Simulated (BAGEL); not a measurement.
**GaNH4F2 (SMILES [NH3+][GaH-]([F])[F]) at HF/STO-3G (density fitting with qzvpp-jkfit)**

Aim: the electronic atomisation energy of GaNH4F2 at HF/STO-3G (density fitting with qzvpp-jkfit), from 5 runs. 

The results are computed with BAGEL 1.2.2.

24 further runs of the same task are left out: 24 set aside as unsound or not needed.

### Step 1. Starting point

GaNH4F2 has 8 atoms, charge 0, and is taken as a singlet. As SMILES, `[NH3+][GaH-]([F])[F]`. The shape comes from GFN2-xTB, which is rough for such elements, and wasn't checked as a minimum.

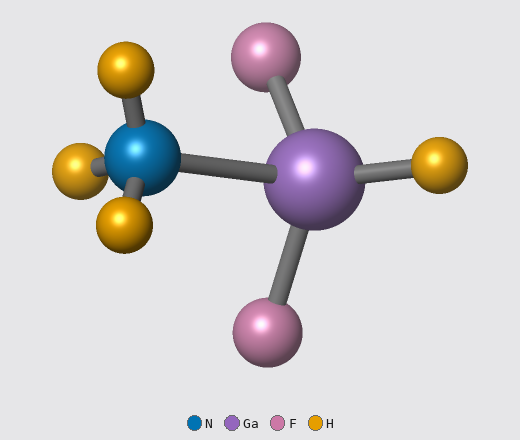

The structure, seen from a chosen angle (nitrogen blue, gallium purple, fluorine pink, hydrogen amber).

### Step 2. The energy at HF/STO-3G (density fitting with qzvpp-jkfit)

Contents of input.json:

```json
{ "bagel": [

{
  "title": "molecule",
  "basis": "sto-3g",
  "df_basis": "qzvpp-jkfit",
  "angstrom": true,
  "geometry": [
    { "atom": "N", "xyz": [   -0.247870,    1.006730,   -0.136760 ] },
    { "atom": "Ga", "xyz": [    0.124070,   -1.068200,    0.312930 ] },
    { "atom": "F", "xyz": [    1.833800,   -0.731100,    0.489690 ] },
    { "atom": "F", "xyz": [   -0.383420,   -1.524130,   -1.300430 ] },
    { "atom": "H", "xyz": [    0.394300,    1.074360,   -0.930430 ] },
    { "atom": "H", "xyz": [   -1.179670,    1.247170,   -0.468360 ] },
    { "atom": "H", "xyz": [    0.047610,    1.684870,    0.562660 ] },
    { "atom": "H", "xyz": [   -0.588810,   -1.689690,    1.470710 ] }
  ]
},
{
  "title": "hf"
},
{
  "title": "print",
  "file": "orbitals.molden",
  "orbitals": true
}

]}
```

Started as:

```sh
$ BAGEL_NUM_THREADS=1 BAGEL input.json > input.out
```

Log:

```text
* using 1 threads per process

  ===============================================================
  ===============================================================

  *** Geometry ***

  { "atom" : "N", "xyz" : [     -0.468406,      1.902444,     -0.258439 ] },
  { "atom" : "Ga", "xyz" : [      0.234458,     -2.018605,      0.591352 ] },
  { "atom" : "F", "xyz" : [      3.465380,     -1.381579,      0.925380 ] },
[... 4 lines of this table left out ...]
  { "atom" : "H", "xyz" : [     -1.112690,     -3.193051,      2.779239 ] },

  Number of auxiliary basis functions:      569

  Since a DF basis is specified, we compute 2- and 3-index integrals:
    o Being stored without compression. Storage requirement is 0.006 GB

  Number of basis functions:       37
  Number of electrons      :       60

    * METHOD: MOLECULE                             0.26

  *** RHF ***

  === Nuclear Repulsion ===
   315.7951339365

      * DIIS with orbital gradients will be used.

  === RHF iteration (sto-3g) ===
      0      -2152.92250322          0.01318744           0.05
      1      -2153.03517097          0.00318847           0.04
      2      -2153.04219626          0.00113796           0.04
[... 12 lines of this table left out ...]
     15      -2153.04387089          0.00000000           0.04
    * SCF iteration converged.

    * Permanent dipole moment:
           (    0.665899,    -2.120506,     0.100095) a.u.

    * METHOD: HF                                   0.83

    * METHOD: PRINT                                0.01

  ===============================================================
```

Wall time 1.5 s (1 thread of AMD EPYC 7R43 (Zen 3), shared host); peak memory 0.081 GiB.

### Step 3. The F atom

Contents of calc.json:

```json
{ "bagel": [

{
  "title": "molecule",
  "basis": "sto-3g",
  "df_basis": "qzvpp-jkfit",
  "angstrom": "true",
  "geometry": [
    { "atom": "F", "xyz": [    0.000000,    0.000000,    0.000000 ] }
  ]
},
{
  "title": "uhf",
  "nopen": 1
},
{
  "title": "print",
  "file": "orbitals.molden",
  "orbitals": "true"
}

]}
```

Run the same way, it converges to -97.98659 Eh (log not shown).

### Step 4. The Ga atom

Contents of calc.json:

```json
{ "bagel": [

{
  "title": "molecule",
  "basis": "sto-3g",
  "df_basis": "qzvpp-jkfit",
  "angstrom": true,
  "geometry": [
    { "atom": "Ga", "xyz": [       0.000000,       0.000000,       0.000000 ] }
  ]
},

{
  "title": "uhf",
  "nopen": 1
},

{
  "title": "print",
  "file": "orbitals.molden",
  "orbitals": true
}

]}
```

Started as:

```sh
$ BAGEL_NUM_THREADS=1 BAGEL calc.json > calc.out
```

Log:

```text
* using 1 threads per process

  ===============================================================
  ===============================================================

  *** Geometry ***

  { "atom" : "Ga", "xyz" : [      0.000000,      0.000000,      0.000000 ] },

  Number of auxiliary basis functions:      266

  Since a DF basis is specified, we compute 2- and 3-index integrals:
    o Being stored without compression. Storage requirement is 0.001 GB

  Number of basis functions:       18
  Number of electrons      :       31

    * METHOD: MOLECULE                             0.04

  *** Open-shell HF ***

  === Nuclear Repulsion ===
     0.0000000000

      * DIIS with orbital gradients will be used.

  === UHF iteration (sto-3g) ===
      0      -1900.72862924          0.00232585           0.00
      1      -1900.72866714          0.00021357           0.00
      2      -1900.72866747          0.00002008           0.00
      3      -1900.72866747          0.00000032           0.00
      4      -1900.72866747          0.00000000           0.00
    * SCF iteration converged.

    * S^2 (UHF) is 0.7500

    * Permanent dipole moment:
           (    0.000000,     0.000000,    -0.000000) a.u.

    * METHOD: UHF                                  0.08

    * METHOD: PRINT                                0.00

  ===============================================================
```

Run time: 0.56 s. Hardware: 1 thread of AMD EPYC 7R43 (Zen 3), shared host; peak memory 0.077 GiB.

### Step 5. The H atom

Contents of hf.json:

```json
{ "bagel" : [

{
  "title" : "molecule",
  "basis" : "sto-3g",
  "df_basis" : "qzvpp-jkfit",
  "angstrom" : "true",
  "geometry" : [
    { "atom" : "H", "xyz" : [    0.000000,    0.000000,    0.000000 ] }
  ]
},
{
  "title" : "uhf",
  "charge" : 0,
  "nopen" : 1
},
{
  "title" : "print",
  "file" : "orbitals.molden",
  "orbitals" : "true"
}

]}
```

Run the same way, it converges to -0.46658 Eh (log not shown).

### Step 6. The N atom at the same level

Contents of calc.json:

```json
{ "bagel": [

{
  "title": "molecule",
  "basis": "sto-3g",
  "df_basis": "qzvpp-jkfit",
  "angstrom": true,
  "geometry": [
    { "atom": "N", "xyz": [    0.000000,    0.000000,    0.000000 ] }
  ]
},
{
  "title": "uhf",
  "charge": 0,
  "nopen": 3
},
{
  "title": "print",
  "file": "orbitals.molden",
  "orbitals": true
}

]}
```

Run the same way, it converges to -53.71912 Eh (log not shown).

### Step 7. Results

At HF/STO-3G (density fitting with qzvpp-jkfit):

| quantity | value |
| --- | --- |
| molecule: total energy | -2153.04387 Eh |
| molecule: dipole moment | 5.66 D |
| molecule: HOMO energy | -5.66 eV |
| molecule: LUMO energy | 10.20 eV |
| molecule: HOMO–LUMO gap | 15.85 eV |
| F atom: total energy | -97.98659 Eh |
| F atom: dipole moment | 0.00 D |
| F atom: ⟨S²⟩ | 0.750 |
| Ga atom: total energy | -1900.72867 Eh |
| Ga atom: dipole moment | 0.00 D |
| Ga atom: ⟨S²⟩ | 0.750 |
| H atom: total energy | -0.46658 Eh |
| H atom: dipole moment | 0.00 D |
| H atom: ⟨S²⟩ | 0.750 |
| N atom: total energy | -53.71912 Eh |
| N atom: dipole moment | 0.00 D |
| N atom: ⟨S²⟩ | 3.750 |
| electronic atomisation energy | 20.588 eV |

Taking the molecule apart into free atoms costs 20.59 eV (475 kcal/mol), before zero-point energy and without spin-orbit coupling. Hartree–Fock lacks the correlation of the bonding pairs, which as a rule makes this value much too low; in minimal bases other errors can mask that. In a minimal basis such a difference can be off by several eV, whatever the method.
